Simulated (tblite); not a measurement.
# Geometry relaxation, with input and output: C$_{4}$H$_{11}$ClSi (part 1 of 2)

System: C$_{4}$H$_{11}$ClSi, SMILES CC(C)[SiH2]CCl.
Method: GFN2-xTB geometry optimisation, gas phase (tblite 0.8.0).

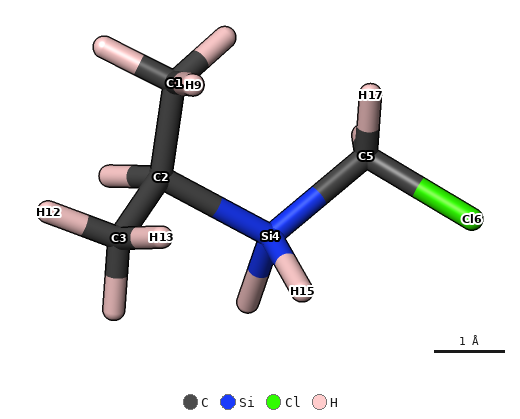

**Figure 1.** The structure as given in the input (stick view, seen at a tilt; atoms are numbered from 1 in the order of the input). Bond lengths as drawn: C–C 1.50 to 1.53 Å, C–Cl 1.78 Å, C–H 1.09 to 1.13 Å, C–Si 1.85 Å and H–Si 1.48 to 1.49 Å.

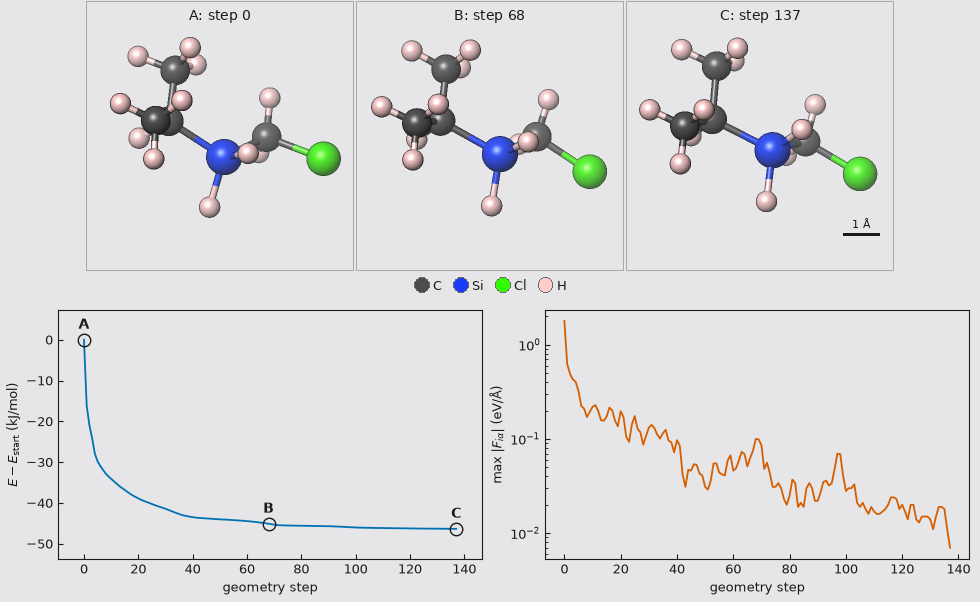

**Figure 2.** Frames of the relaxation (ball-and-stick view, seen at a tilt) above the curves, on which the letters mark them (steps are counted from 0).

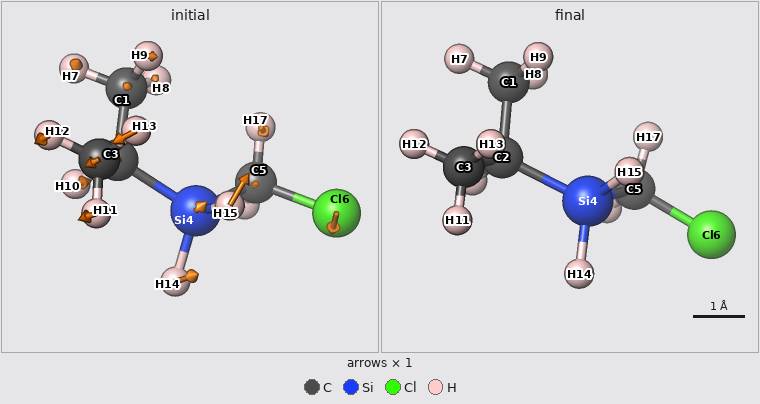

**Figure 3.** Before (left) and after (right) the relaxation, at one scale (ball-and-stick view, seen at a tilt). The orange arrows give the displacements, at true length. The energy falls by 46.3 kJ/mol in 137 geometry steps. Largest force component: 1.8 eV/Å at the start, 0.007 eV/Å at the end. The atom that moves furthest after the best rigid fit is H14 (0.81 Å). By element the largest moves are H 0.81 Å, Cl 0.70 Å, Si 0.39 Å, C 0.36 Å. Among the contacts that change: C2–Si4 1.854 → 1.911 Å, C1–H7 1.130 → 1.089 Å, C1–C2 1.496 → 1.529 Å, C1–H9 1.119 → 1.088 Å. Among the angles that change: C2–C3–H11 105.2° → 110.9°, C3–C2–Si4 104.8° → 110.4°, C2–Si4–C5 114.5° → 109.4°. (Atoms are counted from 1 in the order of the input.)

These pictures come from the run below.

### The input
```
{"job": {"kind": "relax", "xc": "GFN2-xTB", "basis": "xTB"}, "charge": 0, "multiplicity": 1}
C     -1.002000     1.257900     0.226500
C     -0.793600    -0.063100    -0.444600
C     -1.641800    -1.080300     0.319300
Si     0.941700    -0.701800    -0.314800
C      2.234500     0.613700    -0.200000
Cl     3.656000    -0.144400     0.561700
H     -1.973500     1.661000    -0.186000
H     -0.225800     2.012700     0.041400
H     -1.154600     1.169700     1.331300
H     -1.161000    -0.062300    -1.472400
H     -1.416800    -2.065000    -0.154700
H     -2.713300    -0.827500     0.173700
H     -1.423200    -1.068700     1.397700
H      1.160400    -1.593900    -1.472500
H      1.018300    -1.525700     0.919000
H      2.550400     0.984600    -1.199500
H      1.937100     1.445100     0.464100
```

The first line tells a small driver script what to run in tblite; the rest is the geometry in Å.

Launched with:
```bash
OMP_NUM_THREADS=1 python <driver script> task.json out
```

### The program's output
```
step      E/eV     max force
  0    -555.74990    2.230
  1    -555.91720    0.694
  2    -555.96669    0.617
  3    -555.99950    0.563
  4    -556.03910    0.407
  5    -556.05850    0.333
  6    -556.07046    0.226
  7    -556.08036    0.237
  8    -556.08964    0.225
  9    -556.09700    0.253
 10    -556.10316    0.243
 11    -556.10914    0.251
 12    -556.11549    0.219
 13    -556.12147    0.235
 14    -556.12637    0.206
 15    -556.13107    0.188
 16    -556.13626    0.224
 17    -556.14118    0.203
 18    -556.14547    0.164
 19    -556.14924    0.151
 20    -556.15280    0.210
 21    -556.15629    0.180
 22    -556.15924    0.106
 23    -556.16171    0.112
 24    -556.16432    0.152
 25    -556.16715    0.179
 26    -556.16984    0.142
 27    -556.17218    0.123
 28    -556.17434    0.098
 29    -556.17664    0.133
 30    -556.17920    0.138
 31    -556.18194    0.146
 32    -556.18474    0.139
 33    -556.18742    0.113
 34    -556.18998    0.103
 35    -556.19250    0.123
 36    -556.19482    0.142
 37    -556.19666    0.119
 38    -556.19810    0.111
 39    -556.19935    0.087
 40    -556.20050    0.098
 41    -556.20145    0.103
 42    -556.20223    0.054
 43    -556.20272    0.040
 44    -556.20303    0.050
 45    -556.20355    0.062
 46    -556.20417    0.061
 47    -556.20484    0.060
 48    -556.20537    0.047
 49    -556.20577    0.048
 50    -556.20607    0.040
 51    -556.20635    0.032
 52    -556.20667    0.038
 53    -556.20705    0.065
 54    -556.20748    0.073
 55    -556.20794    0.051
 56    -556.20838    0.049
 57    -556.20883    0.055
 58    -556.20933    0.081
 59    -556.20990    0.090
 60    -556.21049    0.064
 61    -556.21110    0.056
 62    -556.21177    0.070
 63    -556.21256    0.080
 64    -556.21343    0.079
 65    -556.21431    0.066
 66    -556.21515    0.072
 67    -556.21605    0.082
 68    -556.21724    0.114
 69    -556.21863    0.109
 70    -556.21983    0.094
 71    -556.22058    0.054
 72    -556.22099    0.058
 73    -556.22111    0.062
 74    -556.22146    0.035
 75    -556.22163    0.032
 76    -556.22184    0.034
 77    -556.22194    0.032
 78    -556.22206    0.024
 79    -556.22216    0.023
 80    -556.22225    0.025
 81    -556.22236    0.038
 82    -556.22250    0.037
 83    -556.22260    0.024
 84    -556.22268    0.024
 85    -556.22276    0.023
 86    -556.22289    0.033
 87    -556.22307    0.038
 88    -556.22325    0.033
 89    -556.22337    0.026
 90    -556.22347    0.026
 91    -556.22362    0.034
 92    -556.22386    0.048
 93    -556.22422    0.047
 94    -556.22460    0.046
 95    -556.22498    0.045
 96    -556.22537    0.058
 97    -556.22583    0.077
 98    -556.22634    0.073
 99    -556.22672    0.043
100    -556.22693    0.033
101    -556.22706    0.031
102    -556.22722    0.031
103    -556.22741    0.034
104    -556.22756    0.026
105    -556.22766    0.020
106    -556.22773    0.025
107    -556.22781    0.021
108    -556.22795    0.020
109    -556.22802    0.021
110    -556.22808    0.019
111    -556.22815    0.019
112    -556.22824    0.020
113    -556.22833    0.021
114    -556.22840    0.022
115    -556.22849    0.022
116    -556.22861    0.024
117    -556.22876    0.028
118    -556.22891    0.026
119    -556.22905    0.021
120    -556.22916    0.022
121    -556.22925    0.020
122    -556.22933    0.015
123    -556.22938    0.021
124    -556.22942    0.021
125    -556.22947    0.016
126    -556.22954    0.015
127    -556.22960    0.016
128    -556.22966    0.017
129    -556.22972    0.019
130    -556.22977    0.017
131    -556.22981    0.014
132    -556.22986    0.016
133    -556.22993    0.020
134    -556.23001    0.019
135    -556.23008    0.021
136    -556.23011    0.014
137    -556.23013    0.007
```

### Trajectory as extended XYZ (Å, eV, eV/Å), 13 of the 138 frames kept, from step=0 to step=137
```
17
Properties=species:S:1:pos:R:3:forces:R:3 step=0 energy=-555.74990
C    -1.0020    1.2579    0.2265   -1.5230   1.6190   0.1810
C    -0.7936   -0.0631   -0.4446   -0.4900  -0.3970   0.6010
C    -1.6418   -1.0803    0.3193   -0.6160  -0.5140  -0.7660
Si    0.9417   -0.7018   -0.3148    0.1950  -1.7940   0.0170
C     2.2345    0.6137   -0.2000    0.7960   1.1530  -0.1950
Cl    3.6560   -0.1444    0.5617    0.1410   0.1020  -0.0920
H    -1.9735    1.6610   -0.1860    0.8690  -0.0020   0.5940
H    -0.2258    2.0127    0.0414   -0.2590  -0.2950  -0.0280
H    -1.1546    1.1697    1.3313    0.3470  -0.0250  -0.9250
H    -1.1610   -0.0623   -1.4724    0.1110   0.2350   0.0210
H    -1.4168   -2.0650   -0.1547   -0.5250   0.4880   0.7960
H    -2.7133   -0.8275    0.1737    0.5390  -0.3640   0.1890
H    -1.4232   -1.0687    1.3977   -0.0420  -0.2350  -0.6060
H     1.1604   -1.5939   -1.4725    0.1500   0.1100   0.1110
H     1.0183   -1.5257    0.9190    0.1220   0.2030  -0.2200
H     2.5504    0.9846   -1.1995   -0.1270  -0.0240   0.8070
H     1.9371    1.4451    0.4641    0.3130  -0.2600  -0.4850
17
Properties=species:S:1:pos:R:3:forces:R:3 step=11 energy=-556.10914
C    -1.0544    1.3022    0.2247    0.0150  -0.0910  -0.0640
C    -0.8374   -0.0813   -0.4059    0.1870   0.0080   0.0220
C    -1.7260   -1.1177    0.2902    0.0210   0.1190  -0.0950
Si    0.9584   -0.7609   -0.2973   -0.0190   0.1190   0.0180
C     2.2845    0.6186   -0.1993   -0.0530  -0.0440   0.0110
Cl    3.7524   -0.0870    0.5271    0.0360   0.0090  -0.0390
H    -1.9866    1.7429   -0.1168   -0.1560  -0.0620  -0.0290
H    -0.2631    2.0020   -0.0355    0.0400  -0.0680  -0.0180
H    -1.1113    1.2232    1.3076    0.1250  -0.0050   0.0170
H    -1.1090   -0.0082   -1.4698   -0.0570  -0.0860   0.2290
H    -1.5583   -2.1149   -0.1104   -0.0010   0.0400  -0.0360
H    -2.7795   -0.8815    0.1812   -0.1130   0.0780  -0.0260
H    -1.4866   -1.1352    1.3526   -0.0740  -0.0500  -0.0520
H     1.2362   -1.6012   -1.4673    0.0220   0.0160   0.0050
H     1.0983   -1.5468    0.9284    0.0290  -0.0190   0.0540
H     2.5837    1.0155   -1.1657   -0.0450   0.0110   0.0060
H     1.9916    1.4424    0.4463    0.0430   0.0240  -0.0040
17
Properties=species:S:1:pos:R:3:forces:R:3 step=23 energy=-556.16171
C    -1.0335    1.2731    0.2273   -0.0370   0.0930   0.0210
C    -0.8148   -0.1190   -0.3606   -0.0490   0.0350   0.0210
C    -1.7937   -1.1101    0.2669   -0.0480  -0.0480  -0.0250
Si    0.9852   -0.7640   -0.2247    0.0610   0.0110   0.0170
C     2.2948    0.6398   -0.1820    0.0220   0.0220  -0.0050
Cl    3.8272   -0.0486    0.4273   -0.0350  -0.0120  -0.0360
H    -2.0240    1.6435   -0.0309   -0.0760  -0.0360   0.0170
H    -0.3117    1.9853   -0.1630    0.0640   0.0110  -0.0100
H    -0.9604    1.2621    1.3121    0.0800  -0.0440   0.0160
H    -1.0798   -0.0603   -1.4215    0.0920   0.0120  -0.0470
H    -1.6838   -2.0892   -0.1896    0.0150  -0.0680  -0.0080
H    -2.8190   -0.7803    0.1096   -0.0340   0.0280   0.0030
H    -1.6396   -1.2181    1.3386    0.0860   0.0630  -0.0350
H     1.2900   -1.5617   -1.4208   -0.0020  -0.0390   0.0560
H     1.1705   -1.5541    0.9959   -0.0260   0.0340  -0.0030
H     2.5225    1.0378   -1.1682   -0.0510  -0.0040  -0.0140
H     2.0631    1.4755    0.4739   -0.0640  -0.0570   0.0320
17
Properties=species:S:1:pos:R:3:forces:R:3 step=34 energy=-556.18998
C    -1.0096    1.2544    0.2344    0.0170   0.0790  -0.0020
C    -0.7914   -0.1236   -0.3845   -0.0870   0.0190   0.0510
C    -1.8097   -1.0912    0.2146   -0.0010  -0.0630  -0.0170
Si    0.9908   -0.7845   -0.1667   -0.0450  -0.0680  -0.0270
C     2.2567    0.6433   -0.1781    0.0480   0.0510   0.0100
Cl    3.8320   -0.0386    0.3014    0.0520   0.0010  -0.0090
H    -2.0458    1.5656    0.1032    0.0190   0.0160   0.0000
H    -0.3705    1.9937   -0.2381    0.0390   0.0850  -0.0120
H    -0.7963    1.2453    1.3016    0.0050  -0.0280  -0.0130
H    -0.9888   -0.0397   -1.4595   -0.0670  -0.0030   0.0410
H    -1.7317   -2.0733   -0.2428    0.0350  -0.0490   0.0030
H    -2.8298   -0.7315    0.0657    0.1010   0.0060   0.0110
H    -1.6352   -1.1947    1.2849   -0.0630  -0.0250  -0.0630
H     1.3188   -1.6371   -1.3128    0.0180  -0.0790   0.0180
H     1.1597   -1.5068    1.0980   -0.0310   0.0440  -0.0120
H     2.4041    1.0903   -1.1565   -0.0210  -0.0070  -0.0700
H     2.0396    1.4403    0.5253   -0.0170   0.0210   0.0910
```

Timing: the GFN2-xTB geometry optimisation behind this (17 atoms in its input) needed 1.5 s of wall time on one thread of Arm Neoverse N1, with a peak memory of 0.18 GiB. The host was shared with other jobs, which can slow a run.
